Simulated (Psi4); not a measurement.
**PBE/def2-TZVPP (core potential) run of AgCl (silver chloride)**

Aim: the vertical singlet–triplet gap of AgCl (silver chloride) at PBE/def2-TZVPP (core potential), from 2 runs. The job is set up through a Python script.

The results are computed with Psi4 1.11.

2 further runs of the same task are left out: 2 that didn't finish.

## (1) The molecule

AgCl has 2 atoms, charge 0, and is taken as a singlet. SMILES: `[Cl][Ag]`. The shape is that of a PBE0-D4/def2-TZVP optimisation.

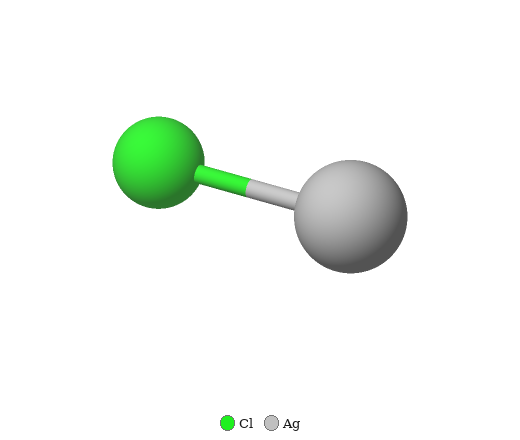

Viewed from a chosen angle; chlorine green, silver light grey.

## (2) Energy and gradient at PBE/def2-TZVPP (core potential)

File calc.py:

```python
import psi4

psi4.set_memory('1600 MB')
psi4.set_num_threads(1)
psi4.set_output_file('agcl.out', False)

geom = psi4.geometry("""
Cl
Ag 1 2.285852
symmetry c1
no_reorient
no_com
""")

psi4.set_options({
    'basis': 'def2-TZVPP',
    'puream': True,
    'e_convergence': 1e-09,
    'd_convergence': 1e-08,
    'scf_type': 'pk',
    'dft_radial_points': 99,
    'dft_spherical_points': 590,
})

E = psi4.gradient('pbe')
print('gradient / Eh bohr^-1')
print(E.np.round(6))
```

Run with:

```sh
python calc.py
```

agcl.out:

```text
[...]
    !!!  WARNING: ECP capability is in beta. Please check occupations closely.  !!!
[...]
  Running in c1 symmetry.
[...]
  Nuclear repulsion =   74.774849398128126
[...]
  Multiplicity = 1
[...]
  Nalpha       = 18
  Nbeta        = 18
[...]
    Number of basis functions: 98
[...]
   @RKS iter   1:  -606.93537872624313   -2.44039e-01   5.35760e-03 ADIIS/DIIS
[...]
   @RKS iter  12:  -607.05852276893847   -7.95808e-13   2.75423e-09 DIIS
[...]
    Orbital Energies [Eh]
    ---------------------
    Doubly Occupied:
       1A   -100.612936     2A     -9.125640     3A     -6.946995
       4A     -6.939977     5A     -6.939977     6A     -3.604601
       7A     -2.238655     8A     -2.233254     9A     -2.233254
      10A     -0.686674    11A     -0.350396    12A     -0.322499
      13A     -0.322499    14A     -0.306905    15A     -0.306905
      16A     -0.253737    17A     -0.233310    18A     -0.233310
[...]
  @RKS Final Energy:  -607.05852276893847
   => Energetics <=
    Nuclear Repulsion Energy =             74.7748493981281257
    One-Electron Energy =               -1046.1577661655358042
    Two-Electron Energy =                 406.5429929708640202
    DFT Exchange-Correlation Energy =     -42.2185989723948225
    Empirical Dispersion Energy =           0.0000000000000000
    VV10 Nonlocal Energy =                  0.0000000000000000
    Total Energy =                       -607.0585227689384737
[...]
 Multipole Moments:
 ------------------------------------------------------------------------------------
     Multipole            Electronic (a.u.)      Nuclear  (a.u.)        Total (a.u.)
 ------------------------------------------------------------------------------------
 L = 1.  Multiply by 2.5417464519 to convert [e a0] to [Debye]
 Dipole X            :          0.0000001            0.0000000            0.0000001
 Dipole Y            :          0.0000000            0.0000000            0.0000000
 Dipole Z            :         37.0172254          -35.1047179            1.9125075
 Magnitude           :                                                    1.9125075
[...]
  -Total Gradient:
     Atom            X                  Y                   Z
    ------   -----------------  -----------------  -----------------
       1       -0.000000000546    -0.000000000137    -0.000968116997
       2        0.000000000546     0.000000000137     0.000966405381
[...]
```

Standard output:

```text
gradient / Eh bohr^-1
[[-0.       -0.       -0.000968]
 [ 0.        0.        0.000966]]
```

Wall time 14 s (1 thread of Intel Xeon Platinum 8375C at 2.90GHz (Ice Lake), shared host); peak memory 0.65 GiB.

## (3) The triplet, same level

File agcl.xyz:

```xyz
2
AgCl
Cl     0.987600    -0.377500     0.491000
Ag    -0.958100     0.317400    -0.487000
```

File calc.py:

```python
import psi4

psi4.set_memory('1600 MB')
psi4.set_num_threads(1)
psi4.set_output_file('output.dat', False)

with open('agcl.xyz') as f:
    atoms = ''.join(f.readlines()[2:])
m = psi4.geometry('0 3\n' + atoms + 'symmetry c1\nno_reorient\nno_com')

psi4.set_options({
    'reference': 'uks',
    'puream': True,
    'e_convergence': 1e-09,
    'd_convergence': 1e-08,
    'scf_type': 'pk',
    'dft_radial_points': 99,
    'dft_spherical_points': 590,
    'maxiter': 100,
})

energy_value = psi4.gradient("pbe/def2-TZVPP")
print('gradient / Eh bohr^-1')
print(energy_value.np.round(6))
```

Run with:

```sh
python calc.py
```

output.dat:

```text
[...]
    !!!  WARNING: ECP capability is in beta. Please check occupations closely.  !!!
[...]
  Running in c1 symmetry.
[...]
  Nuclear repulsion =   74.774855593953035
[...]
  Multiplicity = 3
[...]
  Nalpha       = 19
  Nbeta        = 17
[...]
    Number of basis functions: 98
[...]
   @UKS iter   1:  -606.76164456007405   -5.72553e-02   6.92117e-03 ADIIS/DIIS
[...]
   @UKS iter  28:  -606.95643702407995   -1.13687e-12   3.02582e-09 DIIS
[...]
   @S^2 Observed:                2.002403443E+00
[...]
    Orbital Energies [Eh]
    ---------------------
    Alpha Occupied:
       1A   -100.687936     2A     -9.200324     3A     -7.026489
       4A     -7.014548     5A     -7.012423     6A     -3.653708
       7A     -2.297661     8A     -2.276518     9A     -2.272288
      10A     -0.765176    11A     -0.412049    12A     -0.369663
      13A     -0.363199    14A     -0.342915    15A     -0.342874
      16A     -0.318909    17A     -0.298052    18A     -0.292846
      19A     -0.167751
    Alpha Virtual:
      20A     -0.041928    21A     -0.039705    22A      0.005266
      23A      0.054584    24A      0.134949    25A      0.137354
[...]
  @UKS Final Energy:  -606.95643702407995
   => Energetics <=
    Nuclear Repulsion Energy =             74.7748555939530348
    One-Electron Energy =               -1044.2781138124437348
    Two-Electron Energy =                 404.6635365816889021
    DFT Exchange-Correlation Energy =     -42.1167153872780986
    Empirical Dispersion Energy =           0.0000000000000000
    VV10 Nonlocal Energy =                  0.0000000000000000
    Total Energy =                       -606.9564370240799462
[...]
 Multipole Moments:
 ------------------------------------------------------------------------------------
     Multipole            Electronic (a.u.)      Nuclear  (a.u.)        Total (a.u.)
 ------------------------------------------------------------------------------------
 L = 1.  Multiply by 2.5417464519 to convert [e a0] to [Debye]
 Dipole X            :          2.6490912           -2.6733955           -0.0243043
 Dipole Y            :          0.7407193           -0.7311350            0.0095843
 Dipole Z            :          1.7099633           -1.7120919           -0.0021286
 Magnitude           :                                                    0.0262124
[...]
  -Total Gradient:
     Atom            X                  Y                   Z
    ------   -----------------  -----------------  -----------------
       1       -0.017074782624     0.006098022531    -0.008582707216
       2        0.017078197415    -0.006099420650     0.008584248428
[...]
```

Standard output:

```text
gradient / Eh bohr^-1
[[-0.017075  0.006098 -0.008583]
 [ 0.017078 -0.006099  0.008584]]
```

Wall time 24 s (1 thread of Intel Xeon Platinum 8375C at 2.90GHz (Ice Lake), shared host); peak memory 0.65 GiB.

## (4) What came out

At PBE/def2-TZVPP (core potential):

| quantity | value |
| --- | --- |
| singlet: total energy | -607.05852 Eh |
| singlet: dipole moment | 4.86 D |
| singlet: HOMO energy | -6.35 eV |
| singlet: LUMO energy | -4.06 eV |
| singlet: HOMO–LUMO gap | 2.29 eV |
| singlet: largest force on an atom | 0.050 eV/Å |
| triplet: total energy | -606.95644 Eh |
| triplet: dipole moment | 0.07 D |
| triplet: HOMO energy (highest over α and β) | -4.56 eV |
| triplet: ⟨S²⟩ | 2.002 |
| triplet: largest force on an atom | 1.032 eV/Å |
| vertical energy of the triplet above the singlet | 2.778 eV |

**Reading.** At this shape the triplet lies 2.78 eV (64 kcal/mol) above the singlet.
